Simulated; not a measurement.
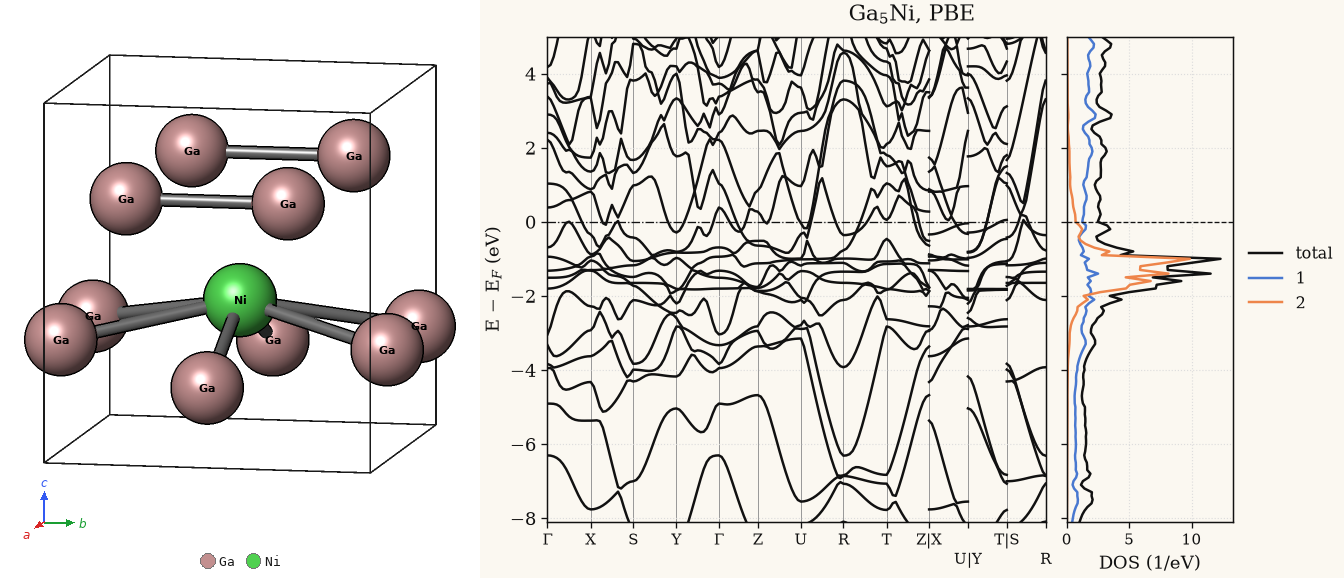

Band structure and density of states, beside the structure. Energies are counted from the Fermi level. The partial curves are projected on Löwdin-orthogonalised atomic shells.

The material is Ga$_{5}$Ni, space group Pmm2 (No. 25), 6 atoms in the cell.

Level of theory: DFT PBE, scalar-relativistic, plane waves, PAW, no spin polarisation, 8×8×8 k mesh, 420 eV cutoff.

Q: Assign each number in the legend. The candidates: Ga 4p, Ni 3d.

A: 1 is Ga 4p; 2 is Ni 3d.

Q: Does this material conduct, going by its bands?

A: A metal: 3 bands cross the Fermi level along this path.

The run has no spin polarisation, so a magnetic state may lie lower. The structure is an invented one, so it need not be a known or stable phase.

Run time: the PBE single point behind this (6 atoms in its input) took 2.7 min of wall time on 4 threads of Arm Neoverse N1, with a peak memory of 1.3 GiB. The host was shared, so the time is rough. The program was a development build.
